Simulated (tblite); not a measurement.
**Geometry relaxation of C5H13ClOSi2**

- system: C5H13ClOSi2
- method: GFN2-xTB geometry optimisation, gas phase (tblite 0.8.0)

It belongs to a series of runs on one base structure; here: H on C replaced by CH2Cl.

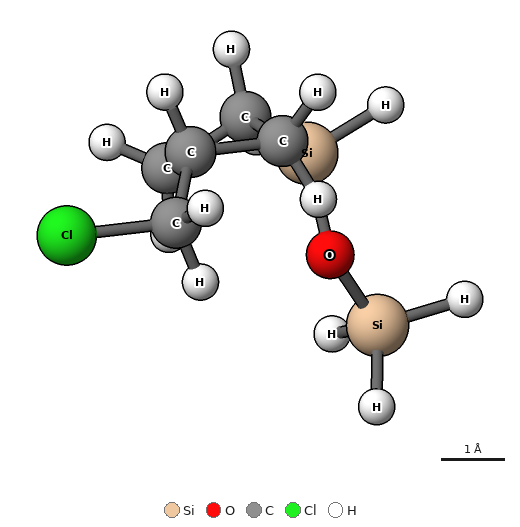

**Figure 1.** The structure as given in the input (ball-and-stick view, seen at an oblique angle). Bond lengths as drawn: C–C 1.52 to 1.56 Å, C–Cl 1.78 Å, C–H 1.09 to 1.11 Å, C–Si 1.92 Å, H–Si 1.47 to 1.48 Å and O–Si 1.66 to 1.67 Å.

**Input**
```
{"job": {"kind": "relax", "xc": "GFN2-xTB", "basis": "xTB"}, "charge": 0, "multiplicity": 1}
Si     3.546900     0.499100    -1.221200
O      2.131000     0.093600    -0.457600
Si     1.665500    -0.740500     0.907700
C     -0.241000    -0.715600     1.143100
C     -0.925200     0.661900     1.101500
C     -2.123600    -0.039900     0.386000
C     -2.824200     0.724800    -0.719100
Cl    -3.786600     2.047400    -0.019700
C     -1.087000    -1.109900    -0.080700
H      4.273600    -0.727600    -1.594600
H      4.374600     1.329100    -0.323800
H      3.209600     1.271200    -2.441900
H      2.311100    -0.133500     2.097500
H      2.131900    -2.138800     0.788800
H     -0.517400    -1.284000     2.050800
H     -0.425800     1.417400     0.484900
H     -1.156800     1.116200     2.067300
H     -2.835300    -0.469300     1.109000
H     -3.506800     0.069200    -1.259500
H     -2.113800     1.163000    -1.420300
H     -0.644200    -0.882300    -1.053700
H     -1.467200    -2.132300    -0.093100
```

The first line tells a small driver script what to run in tblite; the rest is the geometry in Å.

Machine: 1 CPU thread, shared host.

Command:
```bash
OMP_NUM_THREADS=1 python <driver script> task.json out
```

**Log**
```
step      E/eV     max force
  0    -802.80299    1.397
  1    -802.88611    0.690
  2    -802.94555    0.568
  3    -802.97101    0.344
  4    -802.98136    0.285
  5    -802.98829    0.265
  6    -802.99766    0.233
  7    -803.00696    0.239
  8    -803.01408    0.145
  9    -803.01798    0.126
 10    -803.02026    0.102
 11    -803.02199    0.106
 12    -803.02346    0.078
 13    -803.02463    0.068
 14    -803.02569    0.077
 15    -803.02679    0.092
 16    -803.02780    0.074
 17    -803.02854    0.058
 18    -803.02906    0.052
 19    -803.02956    0.053
 20    -803.03011    0.060
 21    -803.03073    0.051
 22    -803.03147    0.061
 23    -803.03241    0.075
 24    -803.03359    0.077
 25    -803.03490    0.075
 26    -803.03629    0.085
 27    -803.03800    0.101
 28    -803.04048    0.143
 29    -803.04388    0.200
 30    -803.04746    0.185
 31    -803.05037    0.105
 32    -803.05255    0.091
 33    -803.05469    0.094
 34    -803.05735    0.122
 35    -803.06036    0.122
 36    -803.06306    0.152
 37    -803.06521    0.138
 38    -803.06696    0.117
 39    -803.06699    0.218
 40    -803.07017    0.119
 41    -803.07200    0.106
 42    -803.07663    0.153
 43    -803.07903    0.165
 44    -803.08101    0.141
 45    -803.08254    0.088
 46    -803.08392    0.114
 47    -803.08570    0.170
 48    -803.08808    0.163
 49    -803.09027    0.097
 50    -803.09221    0.110
 51    -803.09361    0.240
 52    -803.09678    0.311
 53    -803.10094    0.259
 54    -803.10806    0.180
 55    -803.11066    0.167
 56    -803.11319    0.117
 57    -803.11609    0.160
 58    -803.11787    0.106
 59    -803.11974    0.111
 60    -803.12082    0.107
 61    -803.12205    0.092
 62    -803.12346    0.104
 63    -803.12467    0.101
 64    -803.12556    0.095
 65    -803.12628    0.094
 66    -803.12710    0.082
 67    -803.12806    0.091
 68    -803.12891    0.060
 69    -803.12941    0.050
 70    -803.12976    0.052
 71    -803.13005    0.043
 72    -803.13037    0.025
 73    -803.13054    0.027
 74    -803.13067    0.027
 75    -803.13080    0.029
 76    -803.13094    0.028
 77    -803.13109    0.033
 78    -803.13124    0.036
 79    -803.13138    0.036
 80    -803.13152    0.027
 81    -803.13164    0.020
 82    -803.13175    0.026
 83    -803.13186    0.031
 84    -803.13197    0.025
 85    -803.13206    0.022
 86    -803.13214    0.019
 87    -803.13221    0.019
 88    -803.13229    0.020
 89    -803.13237    0.022
 90    -803.13246    0.022
 91    -803.13256    0.025
 92    -803.13269    0.032
 93    -803.13286    0.034
 94    -803.13306    0.030
 95    -803.13326    0.031
 96    -803.13349    0.043
 97    -803.13375    0.044
 98    -803.13403    0.037
 99    -803.13426    0.026
100    -803.13443    0.024
101    -803.13454    0.023
102    -803.13464    0.024
103    -803.13474    0.017
104    -803.13481    0.017
105    -803.13488    0.021
106    -803.13493    0.020
107    -803.13498    0.015
108    -803.13501    0.017
109    -803.13503    0.016
110    -803.13506    0.015
111    -803.13510    0.016
112    -803.13514    0.013
113    -803.13516    0.007
```

**Trajectory as extended XYZ (Å, eV, eV/Å), 5 of the 114 frames kept, from step=0 to step=113**
```
22
Properties=species:S:1:pos:R:3:forces:R:3 step=0 energy=-802.80299
Si    3.5469    0.4991   -1.2212   -0.2720   0.0500   0.0190
O     2.1310    0.0936   -0.4576    0.4200  -0.3120   0.4810
Si    1.6655   -0.7405    0.9077    0.1830   0.1500  -0.1390
C    -0.2410   -0.7156    1.1431    1.2300   0.3020  -0.5900
C    -0.9252    0.6619    1.1015   -0.9430  -0.1760   0.5210
C    -2.1236   -0.0399    0.3860    1.0210   0.2310  -0.4590
C    -2.8242    0.7248   -0.7191   -0.0130  -0.2620   0.1930
Cl   -3.7866    2.0474   -0.0197   -0.0700   0.1100  -0.0330
C    -1.0870   -1.1099   -0.0807   -0.9880  -0.2770   0.5740
H     4.2736   -0.7276   -1.5946   -0.1810   0.1340   0.1240
H     4.3746    1.3291   -0.3238   -0.2220  -0.1860  -0.0800
H     3.2096    1.2712   -2.4419   -0.1710  -0.2460   0.4050
H     2.3111   -0.1335    2.0975   -0.1230  -0.0290  -0.3310
H     2.1319   -2.1388    0.7888   -0.0800   0.2490  -0.0980
H    -0.5174   -1.2840    2.0508    0.0350   0.2990  -0.5490
H    -0.4258    1.4174    0.4849   -0.1050  -0.4290  -0.0060
H    -1.1568    1.1162    2.0673    0.0220  -0.0120  -0.0390
H    -2.8353   -0.4693    1.1090    0.2350   0.2490  -0.2910
H    -3.5068    0.0692   -1.2595   -0.1000   0.0330  -0.0440
H    -2.1138    1.1630   -1.4203    0.0180   0.0480   0.0760
H    -0.6442   -0.8823   -1.0537    0.0270   0.1070   0.3470
H    -1.4672   -2.1323   -0.0931    0.0790  -0.0340  -0.0810
22
Properties=species:S:1:pos:R:3:forces:R:3 step=28 energy=-803.04048
Si    3.4779    0.5170   -1.2337    0.0300  -0.0270   0.0330
O     2.2001    0.0359   -0.3489   -0.0130  -0.0030  -0.0010
Si    1.7162   -0.7780    0.9696   -0.1430   0.0040  -0.0030
C    -0.1808   -0.6984    1.1056   -0.0420   0.0080  -0.0150
C    -0.9341    0.6525    1.1144    0.0460  -0.0690  -0.0010
C    -2.0744   -0.0255    0.3432   -0.0490  -0.0130   0.0040
C    -2.7632    0.7470   -0.7565   -0.0140   0.0750  -0.0360
Cl   -3.7423    2.0759   -0.0587    0.0520  -0.0580  -0.0400
C    -1.0932   -1.1377   -0.0640    0.0610   0.0260   0.0540
H     4.2295   -0.6716   -1.6373   -0.0500   0.0060  -0.0470
H     4.3317    1.3520   -0.3901   -0.0420   0.0470  -0.0170
H     2.8633    1.2332   -2.3471   -0.0020  -0.0190   0.0290
H     2.3426   -0.1548    2.1350   -0.0160   0.0240   0.0210
H     2.1590   -2.1655    0.8221   -0.0210  -0.0130  -0.0140
H    -0.4730   -1.2622    1.9982    0.0600   0.0450  -0.0560
H    -0.4388    1.4092    0.5048    0.0100  -0.0490   0.0870
H    -1.1894    1.0691    2.0878    0.0710   0.0180  -0.0570
H    -2.8319   -0.4054    1.0301   -0.0170  -0.0610   0.0560
H    -3.4510    0.1152   -1.3206    0.0210   0.0080   0.0050
H    -2.0450    1.2103   -1.4311    0.0310   0.0220  -0.0400
H    -0.6377   -0.9405   -1.0355   -0.0360  -0.0330   0.0740
H    -1.4758   -2.1583   -0.0360    0.0640   0.0620  -0.0360
22
Properties=species:S:1:pos:R:3:forces:R:3 step=56 energy=-803.11319
Si    2.7748    0.6475   -1.3349   -0.0090  -0.0160   0.0140
O     2.2838   -0.1515   -0.0142    0.0210   0.0490  -0.0760
Si    1.7159   -0.9673    1.2617   -0.1090   0.0320  -0.0290
C    -0.1800   -0.8321    1.2897   -0.0310  -0.0080  -0.0390
C    -0.8189    0.5723    1.2285   -0.0140  -0.0270   0.0090
C    -1.8828    0.0240    0.2626    0.0450   0.0230  -0.0470
C    -2.2080    0.8388   -0.9708   -0.0140   0.1120   0.0210
Cl   -3.2069    2.2607   -0.5543   -0.0210   0.0120   0.0330
C    -0.9760   -1.1914    0.0173    0.0020  -0.0300  -0.0240
H     3.5263   -0.2990   -2.1538   -0.0310  -0.0450  -0.0200
H     3.6290    1.7416   -0.8835   -0.0410   0.0320   0.0380
H     1.5664    1.1220   -2.0160    0.0280  -0.0050   0.0190
H     2.2757   -0.3219    2.4433    0.0550   0.0220   0.0560
H     2.1310   -2.3546    1.0843    0.0260  -0.0570  -0.0050
H    -0.5749   -1.3877    2.1439   -0.0270   0.0380  -0.0380
H    -0.1616    1.2900    0.7371   -0.0540   0.0150   0.0440
H    -1.1797    0.9912    2.1654    0.0160   0.0120  -0.0140
H    -2.8026   -0.2456    0.7877    0.0350  -0.0030  -0.0360
H    -2.7790    0.2650   -1.7045    0.0500  -0.0180   0.0730
H    -1.3003    1.2333   -1.4289    0.0140  -0.0520  -0.0360
H    -0.3846   -1.0503   -0.8866    0.0480  -0.0580   0.0040
H    -1.4581   -2.1656   -0.0224    0.0100  -0.0280   0.0530
22
Properties=species:S:1:pos:R:3:forces:R:3 step=85 energy=-803.13206
Si    2.5744    0.6670   -1.3372    0.0050   0.0050  -0.0100
O     2.2842   -0.1725    0.0149   -0.0040  -0.0050   0.0050
Si    1.7205   -0.9833    1.2982   -0.0040  -0.0050   0.0110
C    -0.1736   -0.8480    1.3221   -0.0040   0.0000  -0.0020
C    -0.8070    0.5570    1.2477    0.0060   0.0060   0.0050
C    -1.8141    0.0292    0.2152    0.0010   0.0090   0.0080
C    -2.0454    0.8691   -1.0210    0.0020  -0.0030   0.0020
Cl   -2.9972    2.3249   -0.6165   -0.0020   0.0100  -0.0060
C    -0.9362   -1.2205    0.0333   -0.0100   0.0080   0.0040
H     3.2774   -0.2393   -2.2412   -0.0010   0.0020   0.0030
H     3.3717    1.8226   -0.9385   -0.0010   0.0000   0.0020
H     1.2841    1.0743   -1.9007    0.0020   0.0050  -0.0080
H     2.3091   -0.3404    2.4717   -0.0020   0.0000  -0.0050
H     2.1338   -2.3745    1.1135    0.0010   0.0120   0.0000
H    -0.5866   -1.3961    2.1703    0.0060  -0.0080   0.0020
H    -0.1331    1.2956    0.8162    0.0060   0.0010  -0.0030
H    -1.2227    0.9570    2.1698   -0.0040  -0.0130   0.0120
H    -2.7739   -0.2138    0.6769    0.0060  -0.0080  -0.0100
H    -2.6098    0.3199   -1.7760   -0.0040   0.0100   0.0000
H    -1.1031    1.2200   -1.4428    0.0040  -0.0170  -0.0130
H    -0.3079   -1.1514   -0.8541   -0.0170  -0.0060   0.0020
H    -1.4548   -2.1773    0.0297    0.0110  -0.0030   0.0000
22
Properties=species:S:1:pos:R:3:forces:R:3 step=113 energy=-803.13516
Si    2.5777    0.6925   -1.3559    0.0030   0.0030  -0.0050
O     2.2265   -0.1537   -0.0227   -0.0010  -0.0010   0.0020
Si    1.7093   -0.9615    1.2815   -0.0020  -0.0010   0.0000
C    -0.1865   -0.8634    1.3335    0.0000   0.0010   0.0000
C    -0.8337    0.5359    1.2698   -0.0010   0.0010   0.0000
C    -1.8264    0.0156    0.2190    0.0010   0.0000   0.0010
C    -2.0135    0.8566   -1.0243    0.0010   0.0000   0.0020
Cl   -2.8177    2.3984   -0.6179   -0.0020   0.0030  -0.0030
C    -0.9595   -1.2444    0.0536   -0.0020  -0.0020   0.0010
H     3.3033   -0.2169   -2.2384    0.0000   0.0010  -0.0030
H     3.3755    1.8366   -0.9259   -0.0020   0.0020   0.0030
H     1.3114    1.1166   -1.9600    0.0030   0.0000   0.0010
H     2.2997   -0.2926    2.4395   -0.0010  -0.0030  -0.0030
H     2.1546   -2.3431    1.1030    0.0010   0.0020   0.0040
H    -0.5764   -1.4193    2.1875    0.0030  -0.0010   0.0000
H    -0.1638    1.2905    0.8605   -0.0030   0.0020  -0.0030
H    -1.2661    0.9130    2.1942    0.0000  -0.0010   0.0010
H    -2.8010   -0.2116    0.6565    0.0040  -0.0010   0.0060
H    -2.6461    0.3538   -1.7570    0.0040  -0.0030  -0.0050
H    -1.0540    1.1119   -1.4751    0.0030   0.0040   0.0010
H    -0.3374   -1.1989   -0.8392   -0.0040   0.0000  -0.0040
H    -1.4863   -2.1965    0.0690   -0.0050  -0.0020   0.0040
```

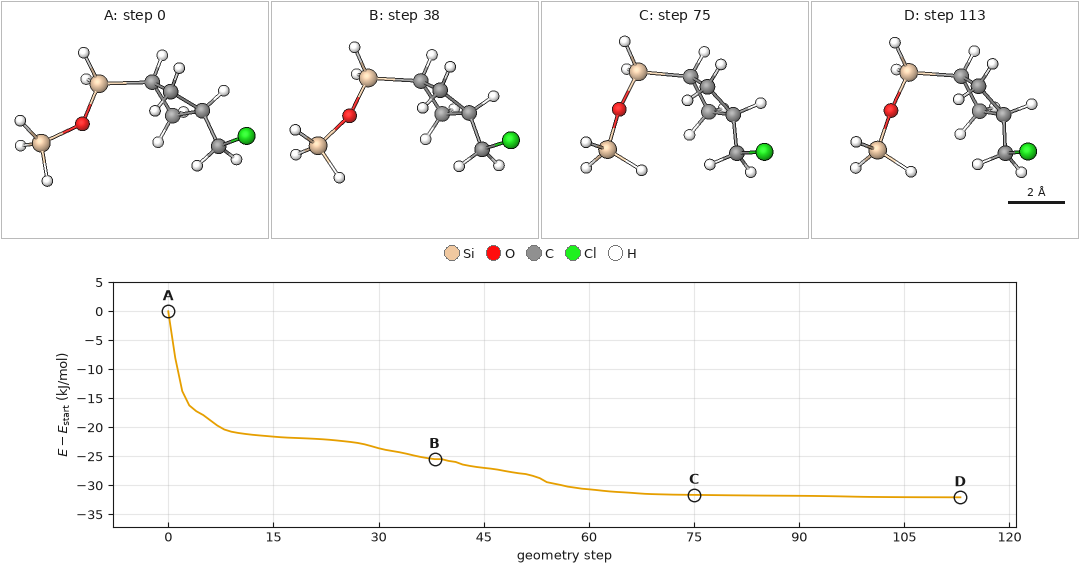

**Figure 2.** Frames of the relaxation (ball-and-stick view, seen at a tilt) above the curves, on which the letters mark them (steps are counted from 0).

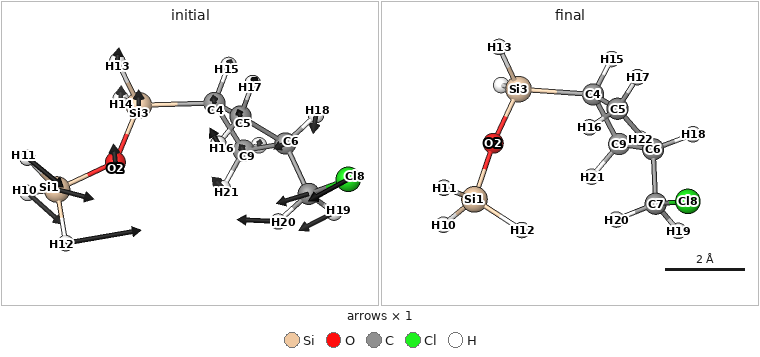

**Figure 3.** Before (left) and after (right) the relaxation, at one scale (ball-and-stick view, seen at a tilt). The black arrows give the displacements, at true length. H12 moves most after the best rigid fit: 1.96 Å. By element the largest moves are H 1.96 Å, Cl 1.19 Å, Si 1.00 Å, C 0.88 Å, O 0.51 Å. Among the contacts that change: O2–Si3 1.666 → 1.619 Å, Si1–O2 1.659 → 1.618 Å, C5–C6 1.562 → 1.536 Å, Si3–C4 1.921 → 1.899 Å. Among the angles that change: Si1–O2–Si3 137.6° → 173.9°, H13–Si3–H14 108.3° → 114.0°, O2–Si3–C4 111.8° → 108.4°. Over 113 geometry steps the energy falls by 32.0 kJ/mol. Largest force component: 1.2 eV/Å at the start, 0.006 eV/Å at the end. (Atoms are counted from 1 in the order of the input.)

**Summary**

```csv
quantity,value
outcome,converged
total energy,−803.1352 eV
wall time,2.2 s
peak memory,0.18 GiB
```

Hardware used: one thread of Arm Neoverse N1. The machine was shared with other jobs.
